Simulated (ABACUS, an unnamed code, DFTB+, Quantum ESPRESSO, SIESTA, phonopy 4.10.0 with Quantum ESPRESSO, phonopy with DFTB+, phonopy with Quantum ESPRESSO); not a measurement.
# Cs3TeI (Pm-3m): zone-centre modes from displaced atoms

Wanted: relaxed cell and Γ modes of Cs3TeI (Pm-3m), from more than one program.

Calculated with Quantum ESPRESSO 7.5; DFT LDA, scalar-relativistic, plane waves, JTH PAW pseudopotentials (first level).

The structure was built from a prototype and need not be the compound's stable phase.

## (1) Set-up

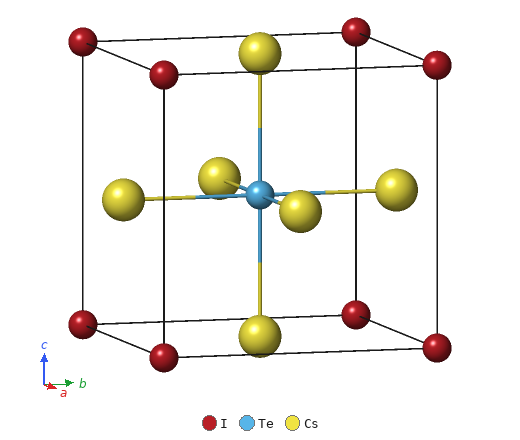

The starting structure, seen slightly off an axis (iodine red, tellurium blue, caesium yellow). Some periodic images of atoms are drawn too.

## (2) A first look

A cheap run with smearing and empty bands tells whether the crystal has a gap, which sets the smearing width and the k meshes later on.

This step: DFT LDA, scalar-relativistic, plane waves, PAW; PAW set soft_1 (unnamed code).

Contents of input.yaml:

```yaml
crystal:
  lattice:
    - [7.372, 0.0, 0.0]
    - [0.0, 7.372, 0.0]
    - [0.0, 0.0, 7.372]
  atoms:
    - { symbol: I, position: [0.0, 0.0, 0.0] }
    - { symbol: Te, position: [0.5, 0.5, 0.5] }
    - { symbol: Cs, position: [0.5, 0.5, 0.0] }
    - { symbol: Cs, position: [0.5, 0.0, 0.5] }
    - { symbol: Cs, position: [0.0, 0.5, 0.5] }
kpoints:
  mp_grid: { grid: [4, 4, 4] }
hamiltonian:
  xc: lda
  pseudopotentials: { kind: paw, paw: { folder: soft_1 }, xc_functional: pbe }
scf:
  occupations: { method: gaussian, width: 0.1 }
output:
  forces: true
  stress: true
  eigenvalues: true
```

Run with:

```console
$ dft run input.yaml --threads 2 --pin off --max-ram 5120MiB --backend cpu --events-out ev --progress --plain --runs-dir out
```

Numbers of over 12 decimals in the logs are rounded to 6 here.

Log:

```text
Engine: dft, x86_64-unknown-linux-gnu
Pseudopotentials: kind: paw
Pseudopotential: I, paw, valence charge 17, recommended cutoff 420 eV (normal), soft_1/I.paw
Pseudopotential: Te, paw, valence charge 16, recommended cutoff 420 eV (normal), soft_1/Te.paw
Pseudopotential: Cs, paw, valence charge 9, recommended cutoff 420 eV (normal), soft_1/Cs.paw
Functional definition: SPW92
  exchange = slater_x
  correlation = pw_c
Crystal: 5 atoms, lattice volume = 400.642 Å³
Basis set: ecut = 420 eV, 7809 PW (Γ)
Bands: 36, of which v1, the nominal top of the filled ones, is band 30 counted from 1 (29 counted from 0)
Symmetry: 48 space group operations
Space group: Pm-3m (ITA 221), of the structure as read, at distance tolerance 7.4e-5 Å
k-points: 10 of 64
Non-local potential: I, projectors of the file, l = 0: 2, l = 1: 2, l = 2: 2, l = 3: 1
Non-local potential: Te, projectors of the file, l = 0: 2, l = 1: 2, l = 2: 2, l = 3: 1
[...]
--- Forces (eV/Å), atoms counted from 1 ---
  atom   1  I     -0.00000000     0.00000000    -0.00000000
  atom   2  Te     0.00000000    -0.00000000     0.00000000
  atom   3  Cs    -0.00000000    -0.00000000     0.00000000
  atom   4  Cs    -0.00000000    -0.00000000     0.00000000
  atom   5  Cs     0.00000000     0.00000000    -0.00000000
  max |Σ_I F_I| component: 8.20e-29 eV/Å
--- Stress (GPa, compression-positive) ---
       -0.886788       0.000000       0.000000
        0.000000      -0.886788       0.000000
        0.000000       0.000000      -0.886788
  P = ⅓ Tr σ = -0.8868 GPa (-8.868 kbar)
--- Band table (eV; the first three rows and the last of 10) ---
  k-point 0: bands = [... 26 lower, 0.1802, 1.5998, 1.5998, 1.5998, 2.7245, 4.1737, 4.1737, 4.5136, ... 1 higher]
  k-point 1: bands = [... 26 lower, 0.1746, 1.1711, 1.5576, 1.5576, 3.0939, 4.2615, 4.4216, 4.6051, ... 1 higher]
  k-point 2: bands = [... 26 lower, 0.1690, 0.8259, 1.5181, 1.5181, 3.7886, 3.8876, 4.7287, 4.8682, ... 1 higher]
  k-point 9: bands = [... 26 lower, 0.1432, 0.7033, 0.7033, 0.7033, 4.4421, 4.6708, 4.6708, 4.6708, ... 1 higher]
[key lines of the parts left out:]
SCF converged after 10 iterations
Free energy (F): -30702.931277 eV
Fermi energy:    2.167077 eV
```

It took 5.4 s on 2 threads of Intel Xeon Platinum 8488C (Sapphire Rapids), shared host; peak memory 0.68 GiB.

Worked out from the results:

```yaml
pressure: -0.8868 GPa
gap_on_the_k_mesh: 1.125 eV
volume_per_atom: 80.13 Å³
```

A gap of 1.1 eV opens on this mesh, so the crystal is taken as an insulator; the start stands at -0.89 GPa.

## (3) The level's own cell, Quantum ESPRESSO LDA

A level has its own equilibrium cell, which is sought here; levels that aren't relaxed below take the first one's cell. Plane waves with JTH PAW potentials: the basis doesn't move with the atoms and converges with the cutoff.

This step: DFT LDA, scalar-relativistic, plane waves, JTH PAW pseudopotentials (Quantum ESPRESSO 7.5).

Contents of relax.py:

```python
import os
import numpy as np
from ase.io import read, write
from ase.calculators.espresso import Espresso, EspressoProfile
from ase.constraints import FixSymmetry
from ase.optimize import BFGS
from ase.filters import FrechetCellFilter

def calculator(label):
    return Espresso(profile=EspressoProfile(command='mpirun -n 2 pw.x -nk 2', pseudo_dir=os.path.abspath('pseudo')), directory=label,
                    pseudopotentials={'I': 'I.upf', 'Te': 'Te.upf', 'Cs': 'Cs.upf'}, kpts=(4, 4, 4),
                    input_data=dict(ecutwfc=54.0, ecutrho=270.0, occupations='smearing', smearing='gaussian', degauss=0.002, conv_thr=1e-10,
                                    mixing_beta=0.7, electron_maxstep=200, tprnfor=True, tstress=True))

atoms = read('POSCAR')
atoms.set_constraint(FixSymmetry(atoms, symprec=1e-3))
atoms.calc = calculator('relax')
opt = BFGS(FrechetCellFilter(atoms), trajectory='relax.traj')
if not opt.run(fmax=0.002, steps=80):
    raise RuntimeError('relaxation not converged')
print('cell', atoms.cell.cellpar().round(4), 'volume per atom', round(atoms.get_volume() / len(atoms), 4))
```

Contents of POSCAR:

```
I  Te Cs
 1.0000000000000000
     7.3719999999999999    0.0000000000000000    0.0000000000000000
     0.0000000000000000    7.3719999999999999    0.0000000000000000
     0.0000000000000000    0.0000000000000000    7.3719999999999999
 I   Te  Cs 
   1   1   3
Direct
  0.0000000000000000  0.0000000000000000  0.0000000000000000
  0.4999999999999999  0.4999999999999999  0.4999999999999999
  0.4999999999999999  0.4999999999999999  0.0000000000000000
  0.4999999999999999  0.0000000000000000  0.4999999999999999
  0.0000000000000000  0.4999999999999999  0.4999999999999999
```

Run with:

```console
$ python relax.py
```

Log:

```text
[clock times left out]
Step          Energy          fmax
BFGS:    0   -26248.581554        0.463052
BFGS:    1   -26248.590033        0.453304
BFGS:    2   -26248.742559        0.101713
BFGS:    3   -26248.743731        0.023290
BFGS:    4   -26248.745111        0.000948
cell [ 7.0073  7.0073  7.0073 90.     90.     90.    ] volume per atom 68.8144
```

Relaxation path:

```csv
step,energy less that of the first step (eV),volume (Å³)
1,0.0000,400.64
2,-0.0085,399.05
3,-0.1610,353.93
4,-0.1622,341.85
5,-0.1636,344.07
```

```csv
"conventional cell, symmetrised",before,after,change
a (Å),7.372,7.007,-4.9 %
b (Å),7.372,7.007,-4.9 %
c (Å),7.372,7.007,-4.9 %
volume (Å³/atom),80.13,68.81,-14.1 %
```

The relaxed structure:

```
CELL_PARAMETERS angstrom
7.00728 0.00000 0.00000
0.00000 7.00728 0.00000
0.00000 0.00000 7.00728
ATOMIC_POSITIONS crystal
I 0.00000 0.00000 0.00000
Te 0.50000 0.50000 0.50000
Cs 0.50000 0.50000 0.00000
Cs 0.50000 0.00000 0.50000
Cs 0.00000 0.50000 0.50000
```

Worked out from the results:

```
volume per atom : 68.81 Å³
```

The cutoff is raised for this step, since the stress converges more slowly than the forces and a low one would shrink the cell.

## (4) Displaced cells, Quantum ESPRESSO LDA (own cell)

At the zone centre all cells move alike, so single atoms of the unit cell are moved, by 0.03 Å along the few directions that symmetry leaves unlike.

Contents of forces.py:

```python
import os
import numpy as np
from ase.io import read, write
from ase.calculators.espresso import Espresso, EspressoProfile
from glob import glob

def calculator(label):
    return Espresso(profile=EspressoProfile(command='mpirun -n 2 pw.x -nk 2', pseudo_dir=os.path.abspath('pseudo')), directory=label,
                    pseudopotentials={'I': 'I.upf', 'Te': 'Te.upf', 'Cs': 'Cs.upf'}, kpts=(4, 4, 4),
                    input_data=dict(ecutwfc=40.0, ecutrho=200.0, occupations='smearing', smearing='gaussian', degauss=0.002, conv_thr=1e-10,
                                    mixing_beta=0.7, electron_maxstep=200, tprnfor=True, tstress=False))

forces = []
for name in sorted(glob('POSCAR-*')):
    atoms = read(name, format='vasp')
    atoms.calc = calculator(name.replace('POSCAR', 'disp'))
    forces.append(atoms.get_forces())
    print(name, 'energy', round(atoms.get_potential_energy(), 6), 'eV  largest force', round(float(abs(forces[-1]).max()), 5), 'eV/A', flush=True)
np.save('forces.npy', np.array(forces))
```

Contents of POSCAR:

```
I  Te Cs
 1.0000000000000000
     7.0072839999999994    0.0000000000000000    0.0000000000000000
     0.0000000000000000    7.0072839999999994    0.0000000000000000
     0.0000000000000000    0.0000000000000000    7.0072839999999994
 I   Te  Cs 
   1   1   3
Direct
  0.0000000000000000  0.0000000000000000  0.0000000000000000
  0.5000000000000000  0.5000000000000000  0.5000000000000000
  0.5000000000000000  0.5000000000000000  0.0000000000000000
  0.5000000000000000  0.0000000000000000  0.5000000000000000
  0.0000000000000000  0.5000000000000000  0.5000000000000000
```

Contents of displace.py:

```python
import phonopy
from phonopy.interface.calculator import read_crystal_structure, write_supercells_with_displacements

cell, info = read_crystal_structure('POSCAR', interface_mode='vasp')
ph = phonopy.Phonopy(cell, supercell_matrix=[1, 1, 1], primitive_matrix='P')
ph.generate_displacements(distance=0.03)
write_supercells_with_displacements('vasp', ph.supercell, ph.supercells_with_displacements)
ph.save('phonopy_disp.yaml')
print(len(ph.supercells_with_displacements), 'displaced supercells of', len(ph.supercell), 'atoms')
```

Run with:

```console
$ python displace.py
$ python forces.py
```

Log:

```text
POSCAR-001 energy -26248.59611 eV  largest force 0.00859 eV/A
POSCAR-002 energy -26248.594761 eV  largest force 0.08902 eV/A
POSCAR-003 energy -26248.59523 eV  largest force 0.07717 eV/A
```

Hardware: 2 MPI ranks.

The largest force components lie between 0.0086 and 0.089 eV/Å. The forces are taken at 40 Ry, well under the cutoff of the relaxation, so they carry a larger basis error.

## (5) From forces to phonons, Quantum ESPRESSO LDA (own cell)

Forces over shifts give the constants, symmetry fills in the rest, and the drift of the forces is removed so that the acoustic modes vanish at Γ.

Contents of phonons.py:

```python
import numpy as np
import phonopy

ph = phonopy.load('phonopy_disp.yaml', produce_fc=False, is_nac=False)
f = np.load('forces.npy')
ph.forces = f - f.mean(axis=1, keepdims=True)
ph.produce_force_constants()
ph.symmetrize_force_constants()
ph.run_qpoints([[0, 0, 0]])
print('THz', np.round(ph.qpoints.frequencies[0], 3))
ph.set_irreps([0, 0, 0], degeneracy_tolerance=0.05)
ph.show_irreps()
```

Run with:

```console
$ python phonons.py
```

Log:

```text
THz [-1.131 -1.131 -1.131 -0.783 -0.783 -0.783 -0.     0.     0.     0.81
  0.81   0.81   3.411  3.411  3.411]

-------------------------------
  Irreducible representations
-------------------------------
q-point: [0. 0. 0.]
Point group: m-3m
Point group at q-point: m-3m

Original rotation matrices:

     1         2         3         4         5         6
 --------  --------  --------  --------  --------  --------
  1  0  0  -1  0  0   0 -1  0   0  1  0  -1  0  0   1  0  0
  0  1  0   0 -1  0   1  0  0  -1  0  0   0 -1  0   0  1  0
  0  0  1   0  0 -1   0  0  1   0  0 -1   0  0  1   0  0 -1

     7         8         9        10        11        12
 --------  --------  --------  --------  --------  --------
  0  1  0   0 -1  0   1  0  0  -1  0  0   0 -1  0   0  1  0
 -1  0  0   1  0  0   0 -1  0   0  1  0  -1  0  0   1  0  0
  0  0  1   0  0 -1   0  0 -1   0  0  1   0  0 -1   0  0  1

    13        14        15        16        17        18
 --------  --------  --------  --------  --------  --------
 -1  0  0   1  0  0   0  1  0   0 -1  0   0  0  1   0  0 -1
  0  1  0   0 -1  0   1  0  0  -1  0  0   1  0  0  -1  0  0
  0  0 -1   0  0  1   0  0 -1   0  0  1   0  1  0   0 -1  0

    19        20        21        22        23        24
 --------  --------  --------  --------  --------  --------
  0  0  1   0  0 -1   0  0  1   0  0 -1   0  0  1   0  0 -1
  0 -1  0   0  1  0  -1  0  0   1  0  0   0  1  0   0 -1  0
  1  0  0  -1  0  0   0 -1  0   0  1  0  -1  0  0   1  0  0

    25        26        27        28        29        30
 --------  --------  --------  --------  --------  --------
  0  0 -1   0  0  1   0  0 -1   0  0  1   0  0 -1   0  0  1
  1  0  0  -1  0  0   0 -1  0   0  1  0  -1  0  0   1  0  0
  0 -1  0   0  1  0  -1  0  0   1  0  0   0  1  0   0 -1  0

    31        32        33        34        35        36
 --------  --------  --------  --------  --------  --------
  0  0 -1   0  0  1   0  1  0   0 -1  0   1  0  0  -1  0  0
[...]
37        38        39        40        41        42
 --------  --------  --------  --------  --------  --------
[...]
43        44        45        46        47        48
 --------  --------  --------  --------  --------  --------
[...]
Transformation matrix:

 1.000  0.000  0.000
 0.000  1.000  0.000
 0.000  0.000  1.000

Rotation matrices after transformation matrix:

     E         i        C4        S4       C4^2       sgh
 --------  --------  --------  --------  --------  --------
[...]
C4        S4       C4^2       sgh       C2        sgd
 --------  --------  --------  --------  --------  --------
[...]
C4^2       sgh       C2        sgd       C3        S6
 --------  --------  --------  --------  --------  --------
[...]
C2        sgd       C3        S6        C4        S4
 --------  --------  --------  --------  --------  --------
[...]
C3        S6        C2        sgd       C3        S6
 --------  --------  --------  --------  --------  --------
[...]
C4        S4        C3        S6        C4        S4
 --------  --------  --------  --------  --------  --------
[...]
0  1  0   0 -1  0   0  0  1   0  0 -1   0  0  1   0  0 -1
  1  0  0  -1  0  0   1  0  0  -1  0  0   0 -1  0   0  1  0

    C3        S6        C2        sgd       C3        S6
 --------  --------  --------  --------  --------  --------
  0 -1  0   0  1  0  -1  0  0   1  0  0   0 -1  0   0  1  0
  0  0  1   0  0 -1   0  0  1   0  0 -1   0  0 -1   0  0  1
 -1  0  0   1  0  0   0  1  0   0 -1  0   1  0  0  -1  0  0

    C2        sgd       C3        S6        C4        S4
 --------  --------  --------  --------  --------  --------
 -1  0  0   1  0  0   0  1  0   0 -1  0   1  0  0  -1  0  0
  0  0 -1   0  0  1   0  0 -1   0  0  1   0  0 -1   0  0  1
  0 -1  0   0  1  0  -1  0  0   1  0  0   0  1  0   0 -1  0

Character table:

  1 (  -1.131): T1u
    ( 3,   0.0) ( 3, 180.0) ( 1,   0.0) ( 1, 180.0) ( 1, 180.0) ( 1,   0.0)
    ( 1,   0.0) ( 1, 180.0) ( 1, 180.0) ( 1,   0.0) ( 1, 180.0) ( 1,   0.0)
    ( 1, 180.0) ( 1,   0.0) ( 1, 180.0) ( 1,   0.0) ( 0,   0.0) ( 0,   0.0)
    ( 1, 180.0) ( 1,   0.0) ( 0,   0.0) ( 0,   0.0) ( 1,   0.0) ( 1, 180.0)
    ( 0,   0.0) ( 0,   0.0) ( 1, 180.0) ( 1,   0.0) ( 0,   0.0) ( 0,   0.0)
    ( 1,   0.0) ( 1, 180.0) ( 0,   0.0) ( 0,   0.0) ( 1,   0.0) ( 1, 180.0)
    ( 0,   0.0) ( 0,   0.0) ( 1, 180.0) ( 1,   0.0) ( 0,   0.0) ( 0,   0.0)
    ( 1, 180.0) ( 1,   0.0) ( 0,   0.0) ( 0,   0.0) ( 1,   0.0) ( 1, 180.0)

  4 (  -0.783): T2u
    ( 3,   0.0) ( 3, 180.0) ( 1, 180.0) ( 1,   0.0) ( 1, 180.0) ( 1,   0.0)
    ( 1, 180.0) ( 1,   0.0) ( 1, 180.0) ( 1,   0.0) ( 1,   0.0) ( 1, 180.0)
    ( 1, 180.0) ( 1,   0.0) ( 1,   0.0) ( 1, 180.0) ( 0,   0.0) ( 0,   0.0)
    ( 1,   0.0) ( 1, 180.0) ( 0,   0.0) ( 0,   0.0) ( 1, 180.0) ( 1,   0.0)
    ( 0,   0.0) ( 0,   0.0) ( 1,   0.0) ( 1, 180.0) ( 0,   0.0) ( 0,   0.0)
    ( 1, 180.0) ( 1,   0.0) ( 0,   0.0) ( 0,   0.0) ( 1, 180.0) ( 1,   0.0)
    ( 0,   0.0) ( 0,   0.0) ( 1,   0.0) ( 1, 180.0) ( 0,   0.0) ( 0,   0.0)
    ( 1,   0.0) ( 1, 180.0) ( 0,   0.0) ( 0,   0.0) ( 1, 180.0) ( 1,   0.0)

  7 (   0.000): T1u
[...]
10 (   0.810): T1u
[...]
13 (   3.411): T1u
    ( 3,   0.0) ( 3, 180.0) ( 1,   0.0) ( 1, 180.0) ( 1, 180.0) ( 1,   0.0)
    ( 1,   0.0) ( 1, 180.0) ( 1, 180.0) ( 1,   0.0) ( 1, 180.0) ( 1,   0.0)
    ( 1, 180.0) ( 1,   0.0) ( 1, 180.0) ( 1,   0.0) ( 0,   0.0) ( 0,   0.0)
    ( 1, 180.0) ( 1,   0.0) ( 0,   0.0) ( 0,   0.0) ( 1,   0.0) ( 1, 180.0)
    ( 0,   0.0) ( 0,   0.0) ( 1, 180.0) ( 1,   0.0) ( 0,   0.0) ( 0,   0.0)
    ( 1,   0.0) ( 1, 180.0) ( 0,   0.0) ( 0,   0.0) ( 1,   0.0) ( 1, 180.0)
    ( 0,   0.0) ( 0,   0.0) ( 1, 180.0) ( 1,   0.0) ( 0,   0.0) ( 0,   0.0)
    ( 1, 180.0) ( 1,   0.0) ( 0,   0.0) ( 0,   0.0) ( 1,   0.0) ( 1, 180.0)
```

Worked out from the results:

- highest optical zone-centre mode (no LO-TO term): 113.8 cm⁻¹
- lowest optical zone-centre mode: -37.74 cm⁻¹

No LO-TO term; unit eigenvectors of the mass-weighted matrix. Modes at Γ, with each element's share of the kinetic energy (negative means imaginary):

```csv
mode,frequency (cm⁻¹),symmetry,I %,Te %,Cs %
1,-37.7,T1u,54,2,44
2,-37.7,T1u,54,2,44
3,-37.7,T1u,54,2,44
4,-26.1,T2u,0,0,100
5,-26.1,T2u,0,0,100
6,-26.1,T2u,0,0,100
7,0.0,T1u,19,20,61
8,0.0,T1u,19,20,61
9,0.0,T1u,19,20,61
10,27.0,T1u,27,35,38
11,27.0,T1u,27,35,38
12,27.0,T1u,27,35,38
13,113.8,T1u,0,43,57
14,113.8,T1u,0,43,57
15,113.8,T1u,0,43,57
```

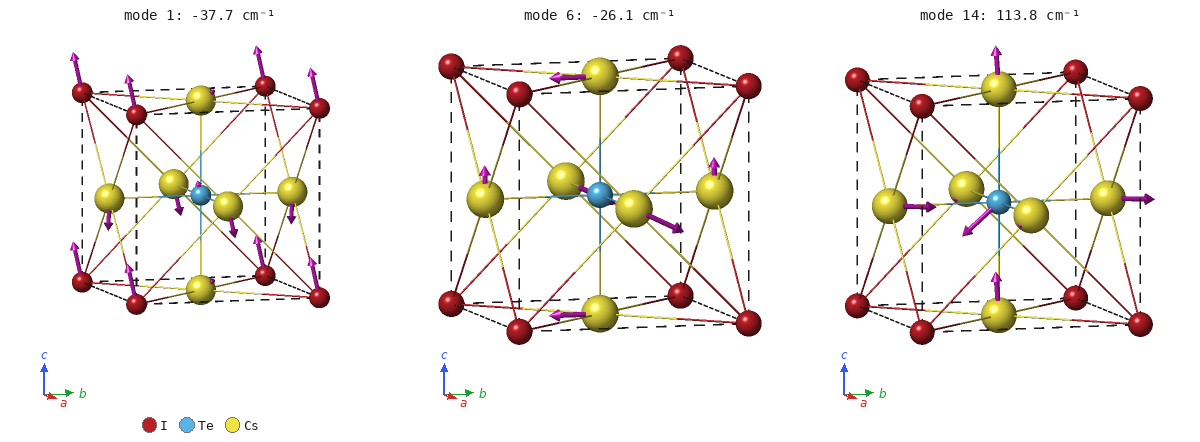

Displacement patterns of modes 1, 6 and 14 at Γ; arrows are exaggerated. Some periodic images of atoms are drawn too.

The lowest optical mode at Γ is imaginary, 38i cm⁻¹.

## (6) Relaxing the cell, ABACUS LDA

A level has its own equilibrium cell, which is sought here; levels that aren't relaxed below take the first one's cell. Plane waves with PseudoDojo NC potentials: the basis doesn't move with the atoms and converges with the cutoff.

This step: DFT LDA, scalar-relativistic, plane waves, PseudoDojo norm-conserving pseudopotentials (ABACUS 3.10.1).

Contents of relax.py:

```python
import os
import numpy as np
from ase.io import read, write
import re
import subprocess
from ase.calculators.calculator import Calculator, all_changes
from ase.data import atomic_masses, atomic_numbers
from ase.units import Bohr, GPa
from ase.constraints import FixSymmetry
from ase.optimize import BFGS
from ase.filters import FrechetCellFilter

INPUT = """INPUT_PARAMETERS
calculation scf
basis_type pw
dft_functional lda
ecutwfc 86.0
pseudo_dir ../pseudo
smearing_method gauss
smearing_sigma 0.002
scf_thr 1e-10
scf_nmax 200
mixing_type broyden
mixing_beta 0.5
symmetry 1
cal_force 1
cal_stress 1
"""
KPT = "K_POINTS\n0\nGamma\n4 4 4 0 0 0\n"


class Abacus(Calculator):
    implemented_properties = ['energy', 'free_energy', 'forces', 'stress']

    def calculate(self, atoms=None, properties=None, system_changes=all_changes):
        super().calculate(atoms, properties, system_changes)
        a, d = self.atoms, self.directory
        elements = list(dict.fromkeys(a.symbols))
        stru = 'ATOMIC_SPECIES\n' + ''.join(f'{e} {atomic_masses[atomic_numbers[e]]:.4f} {e}.upf\n' for e in elements)
        stru += f'\nLATTICE_CONSTANT\n{1 / Bohr:.10f}\n\nLATTICE_VECTORS\n' + ''.join('%.10f %.10f %.10f\n' % tuple(v) for v in a.cell)
        stru += '\nATOMIC_POSITIONS\nDirect\n'
        for e in elements:
            x = a.get_scaled_positions(wrap=False)[a.symbols == e]
            stru += f'\n{e}\n0.0\n{len(x)}\n' + ''.join('%.10f %.10f %.10f 1 1 1\n' % tuple(v) for v in x)
        os.makedirs(d, exist_ok=True)
        for name, text in (('INPUT', INPUT), ('KPT', KPT), ('STRU', stru)):
            open(f'{d}/{name}', 'w').write(text)
        subprocess.run('abacus > abacus.out', shell=True, cwd=d, check=True)
        log = open(f'{d}/OUT.ABACUS/running_scf.log').read()
        if 'convergence has not been achieved' in log:
            raise RuntimeError('SCF not converged')
        rows = lambda head, n, k: np.array([l.split()[-3:] for l in log.split(head)[-1].split('\n') if len(l.split()) == k and re.search(r'\d\.\d', l)][:n], float)
        self.results['energy'] = self.results['free_energy'] = float(re.findall(r'!FINAL_ETOT_IS\s+(\S+)', log)[-1])
        self.results['forces'] = rows('TOTAL-FORCE (eV/Angstrom)', len(a), 4)
        if 'TOTAL-STRESS' in log:
            self.results['stress'] = -rows('TOTAL-STRESS (KBAR)', 3, 3).flat[[0, 4, 8, 5, 2, 1]] * 0.1 * GPa


def calculator(label):
    return Abacus(directory=label)

atoms = read('POSCAR')
atoms.set_constraint(FixSymmetry(atoms, symprec=1e-3))
atoms.calc = calculator('relax')
opt = BFGS(FrechetCellFilter(atoms), trajectory='relax.traj')
if not opt.run(fmax=0.002, steps=80):
    raise RuntimeError('relaxation not converged')
print('cell', atoms.cell.cellpar().round(4), 'volume per atom', round(atoms.get_volume() / len(atoms), 4))
```

POSCAR is that of step 4.

Run with:

```console
$ OMP_NUM_THREADS=2 python relax.py
```

Log:

```text
Info: Local MPI proc number: 1,OpenMP thread number: 2,Total thread number: 2,Local thread limit: 192
```

Hardware: 2 threads.

The run was cut off at its time limit.

The time allotted to this level ran out, so this level gives no phonons.

(Continued in part 2 of 2.)

[Host names and launcher messages were left out of these logs when they were recorded.]

[Logs are printed without paths, hosts, clocks, repeated set-up lines and the standing remarks that a program may print on its own settings, such as how far it seeks lower states.]

[Hosts, paths, dates, database ids (printed as entryN), source tags and the programs' standing remarks are cut or masked in the printed files.]
